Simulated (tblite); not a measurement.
# BSiNH6S (SMILES NBS[SiH3]) at GFN2-xTB

What is the energy change on altering one bond length of BSiNH6S at GFN2-xTB? Input form: a Python script.

Program for the calculation: tblite 0.8.0.

32 further runs of the same task are left out: 32 set aside as unsound or not needed.

## (1) The molecule

The species is BSiNH6S (10 atoms), meant as a singlet with charge 0. As SMILES, `NBS[SiH3]`. The shape was relaxed beforehand at GFN2-xTB. This is one conformer, not always the lowest.

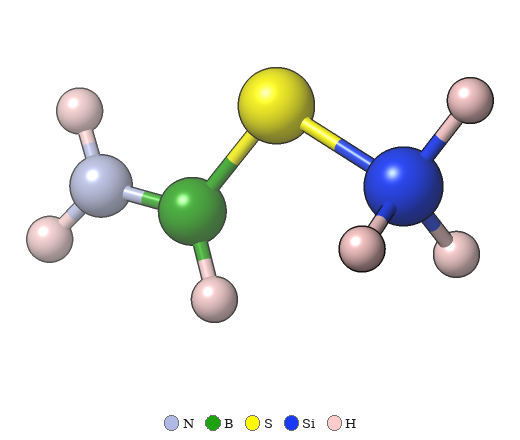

The structure, seen from a chosen angle (nitrogen light blue, boron green, sulfur yellow, silicon blue, hydrogen pink).

## (2) Vibrational wavenumbers at GFN2-xTB

Input file geom.xyz:

```xyz
10

N      0.255866     2.271270     0.514584
B     -0.126103     1.006236     0.111376
S      0.993002    -0.376769     0.428022
Si    -0.053169    -2.061042    -0.379726
H      1.131207     2.453058     0.977501
H     -0.300545     3.097667     0.381421
H     -1.153176     0.837401    -0.423917
H     -1.326570    -2.216235     0.315813
H     -0.279005    -1.850233    -1.805953
H      0.858493    -3.161365    -0.119121
```

Input file job.py:

```python
"""GFN2-xTB harmonic vibrations"""
import json
import numpy as np
from tblite.interface import Calculator
from tblite.interface import symbols_to_numbers
from ase.data import atomic_masses

symbols = list(map(str, np.loadtxt("geom.xyz", skiprows=2, usecols=0, dtype=str, ndmin=1)))
numbers = np.array(symbols_to_numbers(symbols))
positions = np.loadtxt("geom.xyz", skiprows=2, usecols=(1, 2, 3), ndmin=2) / 0.529177210903

calculator = Calculator("GFN2-xTB", numbers, positions, charge=0, uhf=0)
calculator.set("verbosity", 0)
calculator.set("accuracy", 0.01)
res = calculator.singlepoint()
h = 0.005  # bohr
n = positions.size
H, D = np.zeros((n, n)), np.zeros((n, 3))
for a in range(n):
    g, d = [], []
    for sign in (1, -1):
        x = positions.ravel().copy()
        x[a] += sign * h
        calculator.update(x.reshape(-1, 3))
        y = calculator.singlepoint()
        g.append(y.get('gradient').ravel())
        d.append(y.get('dipole'))
    H[a], D[a] = (g[0] - g[1]) / (2 * h), (d[0] - d[1]) / (2 * h)
mass = np.repeat(atomic_masses[numbers], 3)
H = (H + H.T) / 2 / np.sqrt(np.outer(mass, mass))
# project out translations and rotations
com = positions - atomic_masses[numbers] @ positions / atomic_masses[numbers].sum()
T = [np.tile(v, len(numbers)) for v in np.eye(3)] + [np.cross(com, v).ravel() for v in np.eye(3)]
U, sv, _ = np.linalg.svd((np.array(T) * np.sqrt(mass)).T)
Q = U[:, (sv > 1e-3 * sv.max()).sum():]
w, V = np.linalg.eigh(Q.T @ H @ Q)
freq = np.sign(w) * np.sqrt(np.abs(w)) * 5140.487
inten = (((Q @ V).T / np.sqrt(mass)) @ D) ** 2
inten = inten.sum(axis=1) * 974.88
print(f"E = {res.get('energy'):.8f} Eh, max gradient {np.abs(res.get('gradient')).max():.2e} Eh/bohr")
print("mode   frequency/cm^-1   IR/(km/mol)")
for i, (v, s) in enumerate(zip(freq, inten), 1):
    print(f"{i:4d} {v:14.2f} {s:14.3f}")
zpe = freq[freq > 0].sum() / 2 / 219474.63
print(f"imaginary modes: {(freq < -10).sum()}, zero-point energy {zpe:.6f} Eh = {zpe * 27.211386:.4f} eV")
out = {k: np.asarray(res.get(k)).tolist() for k in ("energy", "gradient", "charges", "dipole", "orbital-energies", "orbital-occupations")}
out.update(symbols=symbols, positions=(positions * 0.529177210903).tolist(), frequencies=freq.tolist(), intensities=inten.tolist(), zpe=zpe)
json.dump(out, open("results.json", "w"))
```

Run with:

```bash
python job.py
```

Standard output:

```text
E = -12.26775852 Eh, max gradient 2.79e-05 Eh/bohr
mode   frequency/cm^-1   IR/(km/mol)
   1          75.88          0.162
   2          79.42          4.414
   3         140.27          4.760
   4         310.73          1.725
   5         494.20          0.798
   6         524.24         61.153
   7         532.06         34.354
   8         563.22         33.705
   9         595.74        246.537
  10         669.22         59.252
  11         751.81        167.389
  12         769.70        472.116
  13         782.93         23.778
  14         785.87        209.118
  15         886.99         38.206
  16        1072.83        125.406
  17        1329.95        235.824
  18        1526.67        167.766
  19        2288.35        338.571
  20        2301.83        154.470
  21        2361.54        198.557
  22        2626.87        120.475
  23        3488.61         10.528
  24        3528.92          2.137
imaginary modes: 0, zero-point energy 0.064900 Eh = 1.7660 eV
```

Wall time 1.1 s (1 thread of Intel Xeon at 2.50GHz (Skylake/Cascade Lake), shared host).

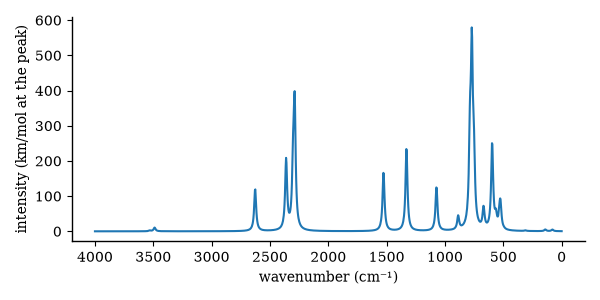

Harmonic infrared spectrum, unscaled, lines broadened by 10 cm⁻¹.

## (3) The distorted shape: energy and forces at GFN2-xTB

Input file job.py:

```python
import json
import numpy as np
from tblite.interface import Calculator
from tblite.interface import symbols_to_numbers

geometry = """
N      0.297133     2.229747     0.945098
B     -0.101827     0.957297     0.582888
S      1.059603    -0.408453     0.806298
Si    -0.001337    -2.099033     0.030488
H      1.211193     2.423167     1.320998
H     -0.282217     3.047217     0.865448
H     -1.172487     0.771017     0.146388
H     -1.316327    -2.175303     0.657518
H     -0.178660    -1.914650    -1.849790
H      0.853233    -3.213993     0.400108
"""
lines = [l.split() for l in geometry.strip().splitlines()]
symbols = [l[0] for l in lines]
numbers = np.array(symbols_to_numbers(symbols))
positions = np.array([l[1:4] for l in lines], float) / 0.529177210903

calculator = Calculator("GFN2-xTB", numbers, positions, charge=0, uhf=0)
calculator.set("accuracy", 0.1)
calculator.add("spin-polarization", 1.0)
res = calculator.singlepoint()

print(f"total energy: {res.get('energy') * 2625.4996:.8f} kJ/mol")
eps = np.atleast_2d(res.get("orbital-energies")) * 27.211386
occ = np.atleast_2d(res.get("orbital-occupations"))
filled = occ.sum(axis=0) if eps.shape[0] == 1 else occ[0]
homo = np.nonzero(filled > 0.5)[0].max()
print(f"HOMO {eps[0, homo]:.4f} eV")
if homo + 1 < eps.shape[1]:
    print(f"LUMO {eps[0, homo + 1]:.4f} eV, gap {eps[0, homo + 1] - eps[0, homo]:.4f} eV")
mu = res.get("dipole") * 2.541746
print(f"|mu|: {np.linalg.norm(mu):.4f} D, components " + " ".join(f"{c:.4f}" for c in mu))
q = res.get("charges")
g = res.get("gradient")
print("atom     charge      dE/dx        dE/dy        dE/dz   (Eh/bohr)")
for i, s in enumerate(symbols):
    print(f"{s:<2}{i + 1:<3} {q[i]:9.4f} {g[i, 0]:12.7f} {g[i, 1]:12.7f} {g[i, 2]:12.7f}")
print(f"gradient norm {np.linalg.norm(g):.6f} Eh/bohr")
out = {k: np.asarray(res.get(k)).tolist() for k in ("energy", "gradient", "charges", "dipole", "orbital-energies", "orbital-occupations")}
out.update(symbols=symbols, positions=(positions * 0.529177210903).tolist())
json.dump(out, open("results.json", "w"))
```

Run with:

```bash
python job.py
```

Standard output:

```text
------------------------------------------------------------
  cycle        total energy    energy error   density error
------------------------------------------------------------
      1     -11.99021014182  -1.2101893E+01   2.5984512E-01
      2     -12.21168730013  -2.2147716E-01   1.2518456E-01
      3     -12.21922163948  -7.5343393E-03   7.4967118E-02
      4     -12.22273732471  -3.5156852E-03   3.7389110E-02
      5     -12.23846336442  -1.5726040E-02   1.8678717E-02
      6     -12.23687193283   1.5914316E-03   1.5418342E-02
      7     -12.23971973973  -2.8478069E-03   3.3634744E-03
      8     -12.23972128550  -1.5457655E-06   1.5145054E-03
      9     -12.23973483198  -1.3546482E-05   4.9951268E-04
     10     -12.23973663983  -1.8078471E-06   1.3729399E-04
     11     -12.23973659213   4.7696894E-08   9.1604262E-05
     12     -12.23973668068  -8.8551987E-08   3.7616165E-05
     13     -12.23973668367  -2.9813290E-09   1.4628020E-05
     14     -12.23973668409  -4.2198067E-10   3.5206746E-06
     15     -12.23973668410  -9.7575281E-12   1.2752694E-06
------------------------------------------------------------

 total:                                   0.019 sec
total energy: -32135.42376820 kJ/mol
HOMO -10.0253 eV
LUMO -6.1427 eV, gap 3.8826 eV
|mu|: 2.3069 D, components -1.4574 1.6468 0.6967
atom     charge      dE/dx        dE/dy        dE/dz   (Eh/bohr)
N 1     -0.3276   -0.0001841    0.0012171   -0.0000594
B 2      0.3085    0.0011804   -0.0012846    0.0004265
S 3     -0.4110    0.0010250    0.0022166    0.0018428
Si4      0.4977    0.0026762   -0.0054344    0.0399198
H 5      0.1777    0.0002334   -0.0004205    0.0000053
H 6      0.1666   -0.0002015    0.0000130    0.0000610
H 7     -0.1258   -0.0006118    0.0000403   -0.0002962
H 8     -0.0675   -0.0001715   -0.0008106    0.0032558
H 9     -0.1540   -0.0039901    0.0049702   -0.0478650
H 10    -0.0645    0.0000439   -0.0005071    0.0027093
gradient norm 0.063212 Eh/bohr
```

It took 0.33 s on 1 thread of Intel Xeon at 2.50GHz (Skylake/Cascade Lake), shared host.

## (4) Outcome

At GFN2-xTB:

```
                                                          quantity         value
                                         first shape: total energy  -12.26776 Eh
                                        first shape: dipole moment        2.30 D
                                          first shape: HOMO energy      -9.90 eV
                                          first shape: LUMO energy      -5.39 eV
                                        first shape: HOMO–LUMO gap       4.51 eV
                             first shape: largest force on an atom    0.002 eV/Å
                           first shape: lowest harmonic wavenumber       76 cm⁻¹
                          first shape: highest harmonic wavenumber     3529 cm⁻¹
                                    first shape: zero-point energy  170.4 kJ/mol
                                     distorted shape: total energy  -12.23974 Eh
                                    distorted shape: dipole moment        2.31 D
                                      distorted shape: HOMO energy     -10.03 eV
                                      distorted shape: LUMO energy      -6.14 eV
                                    distorted shape: HOMO–LUMO gap       3.88 eV
                         distorted shape: largest force on an atom    2.483 eV/Å
energy change with the Si4–H9 bond stretched from 1.459 to 1.898 Å      0.763 eV
```

With the Si4–H9 bond stretched from 1.459 to 1.898 Å the energy rises by 0.76 eV (17.6 kcal/mol). All 24 modes (first shape) are real, so the shape is a minimum at this level. Mulliken charges (first shape) run from -0.43 on S3 to +0.48 on Si4.
